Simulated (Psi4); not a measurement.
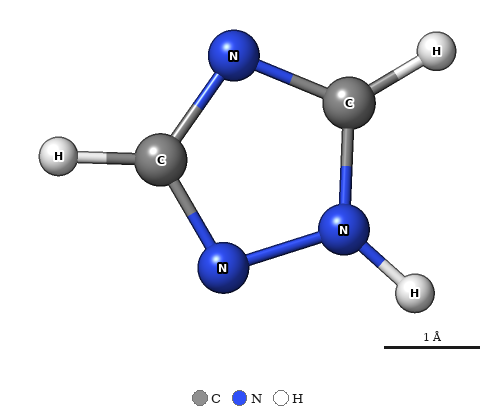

**Figure 1.** The input geometry (ball-and-stick view, seen on its broad side). Bond lengths as drawn: C–H 1.08 Å, C–N 1.31 to 1.35 Å, H–N 1.01 Å and N–N 1.34 Å.

Run report: C2H3N3, single-point calculation

C2H3N3, multiplicity 3, SMILES c1nc[nH]n1, computed with wB97X-V/def2-SVP, UKS (Psi4 1.11).

The geometry is that of the parent species in another charge or spin state. The geometry comes from this level: PBE0-D4/def2-TZVP.

Input (calc.dat)
```
memory 2.2 GB

molecule {
  0 3
  C     -0.530960     1.103010    -0.164660
  N      0.765900     0.955480     0.199070
  C      0.902380    -0.348850     0.256780
  N     -0.258410    -0.940460    -0.057820
  N     -1.193820    -0.021370    -0.332430
  H     -1.000220     2.063970    -0.309960
  H      1.798670    -0.892590     0.514800
  H     -0.483540    -1.919190    -0.105790
  symmetry c1
}

set reference uks
set puream true
set e_convergence 1e-09
set d_convergence 1e-08
set scf_type pk
set dft_radial_points 99
set dft_spherical_points 590
set maxiter 100

e, wfn = energy("wb97x-v/def2-SVP", return_wfn=True)
print_variables()
```

Hardware: 1 thread of Intel Xeon (Granite Rapids), 64 GiB of memory available, shared host.

Run as:
```bash
psi4 calc.dat calc.out -n 1
```

What the program printed
```
Psi4 1.11 release

   => Loading Basis Set <=

    Name: DEF2-SVP
    Role: ORBITAL
    Keyword: BASIS

         ---------------------------------------------------------
                                   SCF
                              UKS Reference
                        1 Threads,   2098 MiB Core
         ---------------------------------------------------------

  ==> Geometry <==

    Molecular point group: c1
    Full point group: C1

    Geometry (in Angstrom), charge = 0, multiplicity = 3:

       Center              X                  Y                   Z               Mass
    ------------   -----------------  -----------------  -----------------  -----------------
         C           -0.460901668180     0.984119399077    -0.143339050938    12.000000000000
         N            0.835958331820     0.836589399077     0.220390949062    14.003074004430
         C            0.972438331820    -0.467740600923     0.278100949062    12.000000000000
         N           -0.188351668180    -1.059350600923    -0.036499050938    14.003074004430
         N           -1.123761668180    -0.140260600923    -0.311109050938    14.003074004430
         H           -0.930161668180     1.945079399077    -0.288639050938     1.007825032230
         H            1.868728331820    -1.011480600923     0.536120949062     1.007825032230
         H           -0.413481668180    -2.038080600923    -0.084469050938     1.007825032230

  Running in c1 symmetry.

  Rotational constants: A =      0.34704  B =      0.33362  C =      0.17010 [cm^-1]
  Rotational constants: A =  10403.93740  B =  10001.81982  C =   5099.45826 [MHz]
  Nuclear repulsion =  166.512759256757988

  Charge       = 0
  Multiplicity = 3
  Electrons    = 36
  Nalpha       = 19
  Nbeta        = 17

  ==> Algorithm <==

  SCF Algorithm Type is PK.
  DIIS enabled.
  MOM disabled.
  Fractional occupation disabled.
  Guess Type is SAD.
  Energy threshold   = 1.00e-09
  Density threshold  = 1.00e-08
  Integral threshold = 1.00e-12

  ==> Primary Basis <==

  Basis Set: DEF2-SVP
    Blend: DEF2-SVP
    Number of shells: 39
    Number of basis functions: 85
    Number of Cartesian functions: 90
    Spherical Harmonics?: true
    Max angular momentum: 2

  ==> DFT Potential <==

   => LibXC <=

    Version 7.1.2

   => Composite Functional: WB97X-V <=

    wB97X-V Hyb-GGA Exchange-Correlation Functional

    Deriv               =              1
    GGA                 =           TRUE
    Meta                =          FALSE

    Exchange Hybrid     =           TRUE
    MP2 Hybrid          =          FALSE

   => Exchange-Correlation Functionals <=

    1.0000   wB97X-V range-separated functional

   => Exact (HF) Exchange <=

    0.8330            HF,LR [omega = 0.3000]
    0.1670               HF

   => LibXC Density Thresholds  <==

    XC_HYB_GGA_XC_WB97X_V:  1.00E-14

   => VV10 Non-Local Parameters <=

    VV10 B              =     6.0000E+00
    VV10 C              =     1.0000E-02

   => Molecular Quadrature <=

    Radial Scheme          =       TREUTLER
    Pruning Scheme         =           NONE
    Nuclear Scheme         =       TREUTLER

    Blocking Scheme        =         OCTREE
    BS radius alpha        =              1
    Pruning alpha          =              1
    Radial Points          =             99
    Spherical Points       =            590
    Total Points           =         437847
    Total Blocks           =           3120
    Max Points             =            256
    Max Functions          =             85
    Weights Tolerance      =       1.00E-15

  ==> Integral Setup <==

  Using in-core PK algorithm.
   Calculation information:
      Number of atoms:                   8
      Number of AO shells:              39
      Number of primitives:             75
      Number of atomic orbitals:        90
      Number of basis functions:        85

      Integral cutoff                 1.00e-12
      Number of threads:                 1

  Performing in-core PK
  Using 20044020 doubles for integral storage.
  We computed 298689 shell quartets total.
  Whereas there are 304590 unique shell quartets.

  Computing range-separated integrals for PK
  We computed 298689 wK shell quartets total.
  Whereas there are 304590 wK unique shell quartets.

  ==> DiskJK: Disk-Based J/K Matrices <==

    J tasked:                  Yes
    K tasked:                  Yes
    wK tasked:                 Yes
    Omega:               3.000E-01
    Memory [MiB]:              620
    Schwarz Cutoff:          1E-12

  Cached 100.0% of DFT collocation blocks in 0.931 [GiB].

  Minimum eigenvalue in the overlap matrix is 2.6100015281E-03.
  Reciprocal condition number of the overlap matrix is 4.4713727420E-04.
    Using symmetric orthogonalization.

  ==> Pre-Iterations <==

  SCF Guess: Superposition of Atomic Densities via on-the-fly atomic UHF (no occupation information).

   -------------------------
    Irrep   Nso     Nmo
   -------------------------
     A         85      85
   -------------------------
    Total      85      85
   -------------------------

  ==> Iterations <==

                        Total Energy        Delta E     RMS |[F,P]|

   @UKS iter SAD:  -241.80555713225718   -2.41806e+02   0.00000e+00
   @UKS iter   1:  -241.69622715469671    1.09330e-01   5.45980e-03 DIIS/ADIIS
   @UKS iter   2:  -241.74936850337480   -5.31413e-02   4.48239e-03 DIIS/ADIIS
   @UKS iter   3:  -241.80984770656261   -6.04792e-02   7.83665e-04 DIIS/ADIIS
   @UKS iter   4:  -241.81261474903320   -2.76704e-03   3.37662e-04 DIIS/ADIIS
   @UKS iter   5:  -241.81359183530972   -9.77086e-04   1.56620e-04 DIIS/ADIIS
   @UKS iter   6:  -241.81413414820202   -5.42313e-04   1.09125e-04 DIIS/ADIIS
   @UKS iter   7:  -241.81452187515004   -3.87727e-04   8.33165e-05 DIIS
   @UKS iter   8:  -241.81479440148496   -2.72526e-04   4.05476e-05 DIIS
   @UKS iter   9:  -241.81487019999196   -7.57985e-05   2.82054e-05 DIIS
   @UKS iter  10:  -241.81492293919504   -5.27392e-05   1.05793e-05 DIIS
   @UKS iter  11:  -241.81493021118359   -7.27199e-06   4.17325e-06 DIIS
   @UKS iter  12:  -241.81493095991684   -7.48733e-07   2.90351e-06 DIIS
   @UKS iter  13:  -241.81493121384116   -2.53924e-07   2.19585e-06 DIIS
   @UKS iter  14:  -241.81493149646144   -2.82620e-07   1.59738e-06 DIIS
   @UKS iter  15:  -241.81493173447711   -2.38016e-07   5.60394e-07 DIIS
   @UKS iter  16:  -241.81493175228542   -1.78083e-08   1.74708e-07 DIIS
   @UKS iter  17:  -241.81493175275887   -4.73449e-10   7.94179e-08 DIIS
   @UKS iter  18:  -241.81493175282549   -6.66205e-11   4.42362e-08 DIIS
   @UKS iter  19:  -241.81493175284675   -2.12594e-11   1.56941e-08 DIIS
   @UKS iter  20:  -241.81493175285374   -6.99174e-12   9.12007e-09 DIIS
  Energy and wave function converged.

  ==> Post-Iterations <==

   Electrons on quadrature grid:
      Nalpha   =   18.9999997128 ; deviation = -2.872e-07
      Nbeta    =   16.9999996071 ; deviation = -3.929e-07
      Ntotal   =   35.9999993198 ; deviation = -6.802e-07

   @Spin Contamination Metric:   3.992530728E-02
   @S^2 Expected:                2.000000000E+00
   @S^2 Observed:                2.039925307E+00
   @S   Expected:                1.000000000E+00
   @S   Observed:                1.000000000E+00

    Orbital Energies [Eh]
    ---------------------

    Alpha Occupied:

       1A    -14.480317     2A    -14.441326     3A    -14.415837
       4A    -10.349517     5A    -10.342542     6A     -1.230805
       7A     -1.027812     8A     -0.977999     9A     -0.768005
      10A     -0.751993    11A     -0.693252    12A     -0.619457
      13A     -0.585712    14A     -0.542715    15A     -0.446568
      16A     -0.434572    17A     -0.428116    18A     -0.391332
      19A     -0.184383

    Alpha Virtual:

      20A      0.118226    21A      0.144199    22A      0.187205
      23A      0.198967    24A      0.287864    25A      0.304216
      26A      0.318968    27A      0.383168    28A      0.456842
      29A      0.518701    30A      0.556123    31A      0.573249
      32A      0.604182    33A      0.643894    34A      0.666932
      35A      0.716590    36A      0.734393    37A      0.786191
      38A      0.798797    39A      0.845413    40A      0.874032
      41A      0.906364    42A      0.929488    43A      0.940978
      44A      0.960221    45A      0.983715    46A      1.045164
      47A      1.162570    48A      1.189358    49A      1.243655
      50A      1.299498    51A      1.300550    52A      1.406198
      53A      1.415415    54A      1.464241    55A      1.627230
      56A      1.667063    57A      1.730151    58A      1.768751
      59A      1.838979    60A      1.918971    61A      2.016415
      62A      2.020384    63A      2.027491    64A      2.078763
      65A      2.152980    66A      2.188341    67A      2.243242
      68A      2.299947    69A      2.474548    70A      2.620713
      71A      2.638075    72A      2.643348    73A      2.673463
      74A      2.688690    75A      2.800713    76A      2.879281
      77A      2.952942    78A      2.972563    79A      2.988671
      80A      3.063286    81A      3.202790    82A      3.262933
      83A      3.436514    84A      3.517038    85A      3.709540

    Beta Occupied:

       1A    -14.473836     2A    -14.428035     3A    -14.419569
       4A    -10.340844     5A    -10.335326     6A     -1.209768
       7A     -1.019892     8A     -0.942115     9A     -0.751699
      10A     -0.735263    11A     -0.680058    12A     -0.575128
      13A     -0.547951    14A     -0.536290    15A     -0.429346
      16A     -0.396990    17A     -0.386345

    Beta Virtual:

      18A     -0.089135    19A      0.146533    20A      0.147742
      21A      0.173763    22A      0.193678    23A      0.203416
      24A      0.294322    25A      0.313686    26A      0.326388
      27A      0.401753    28A      0.467104    29A      0.532627
      30A      0.588088    31A      0.592430    32A      0.640058
      33A      0.652471    34A      0.675816    35A      0.727427
      36A      0.741553    37A      0.798346    38A      0.808072
      39A      0.876677    40A      0.885981    41A      0.907132
      42A      0.947357    43A      0.964756    44A      0.965992
      45A      0.991469    46A      1.051600    47A      1.174953
      48A      1.194457    49A      1.246845    50A      1.301952
      51A      1.322001    52A      1.413289    53A      1.434084
      54A      1.489571    55A      1.658231    56A      1.695815
      57A      1.733111    58A      1.771081    59A      1.845248
      60A      1.925759    61A      2.030885    62A      2.042816
      63A      2.055870    64A      2.104739    65A      2.160215
      66A      2.214611    67A      2.269522    68A      2.315571
      69A      2.491774    70A      2.646312    71A      2.651994
      72A      2.655709    73A      2.691987    74A      2.699086
      75A      2.816883    76A      2.913352    77A      2.972424
      78A      2.984811    79A      2.995265    80A      3.094383
      81A      3.219058    82A      3.266696    83A      3.443115
      84A      3.527325    85A      3.717432

    Final Occupation by Irrep:
              A
    DOCC [    17 ]
    SOCC [     2 ]
    NA   [    19 ]
    NB   [    17 ]

  @UKS Final Energy:  -241.81493175285374

   => Energetics <=

    Nuclear Repulsion Energy =            166.5127592567579882
    One-Electron Energy =                -656.0837610356127243
    Two-Electron Energy =                 270.4793009559101051
    DFT Exchange-Correlation Energy =     -22.8641502552718414
    Empirical Dispersion Energy =           0.0000000000000000
    VV10 Nonlocal Energy =                  0.1409193253627499
    Total Energy =                       -241.8149317528537381

  UHF NO Occupations:
  HONO-2 :   17  A 1.9825931
  HONO-1 :   18  A 1.0000000
  HONO-0 :   19  A 1.0000000
  LUNO+0 :   20  A 0.0174069
  LUNO+1 :   21  A 0.0007722
  LUNO+2 :   22  A 0.0006474
  LUNO+3 :   23  A 0.0005174

Computation Completed

Properties will be evaluated at   0.000000,   0.000000,   0.000000 [a0]

Properties computed using the SCF density matrix

 Multipole Moments:

 ------------------------------------------------------------------------------------
     Multipole            Electronic (a.u.)      Nuclear  (a.u.)        Total (a.u.)
 ------------------------------------------------------------------------------------

 L = 1.  Multiply by 2.5417464519 to convert [e a0] to [Debye]
 Dipole X            :         -0.4035601            0.4936342            0.0900740
 Dipole Y            :          0.0869773           -1.0343636           -0.9473863
 Dipole Z            :         -0.1137947            0.1531891            0.0393944
 Magnitude           :                                                    0.9524736

 ------------------------------------------------------------------------------------

	total time  =        157 seconds =       2.62 minutes

  Variable Map:
  ----------------------------------------------------------------------------
  "CURRENT ENERGY"              =>    -241.814931752854
  "CURRENT REFERENCE ENERGY"    =>    -241.814931752854
  "DD SOLVATION ENERGY"         =>       0.000000000000
  "DFT FUNCTIONAL TOTAL ENERGY" =>    -241.814931752854
  "DFT TOTAL ENERGY"            =>    -241.814931752854
  "DFT VV10 ENERGY"             =>       0.140919325363
  "DFT XC ENERGY"               =>     -22.864150255272
  "GRID ELECTRONS ALPHA"        =>      18.999999712776
  "GRID ELECTRONS BETA"         =>      16.999999607071
  "GRID ELECTRONS TOTAL"        =>      35.999999319847
  "NUCLEAR REPULSION ENERGY"    =>     166.512759256758
  "ONE-ELECTRON ENERGY"         =>    -656.083761035613
  "PCM POLARIZATION ENERGY"     =>       0.000000000000
  "PE ENERGY"                   =>       0.000000000000
  "SCF ITERATION ENERGY"        =>    -241.814931752854
  "SCF ITERATIONS"              =>      20.000000000000
  "SCF TOTAL ENERGY"            =>    -241.814931752854
  "TWO-ELECTRON ENERGY"         =>     270.479300955910
  "XC GRID RADIAL POINTS"       =>      99.000000000000
  "XC GRID SPHERICAL POINTS"    =>     590.000000000000
  "XC GRID TOTAL POINTS"        =>  437847.000000000000

  Array Variable Map:
  ----------------------------------------------------------------------------
  "CURRENT DIPOLE"              =>       0.090074044003 ... 0.039394351142 1 by 3
  "SCF DIPOLE"                  =>       0.090074044003 ... 0.039394351142 1 by 3
  "SCF TOTAL ENERGIES"          =>    -241.805557132257 ... -241.814931752854 1 by 21

    Psi4 run time: 0:02:37.27
```

Results in brief

| quantity | value |
| --- | --- |
| outcome | converged |
| total energy | −241.814932 hartree |
| basis functions | 85 |
| ⟨S²⟩ | 2.040 |
| dipole moment | 2.42 D |
| wall time | 2.6 min |
| peak memory | 1.3 GiB |
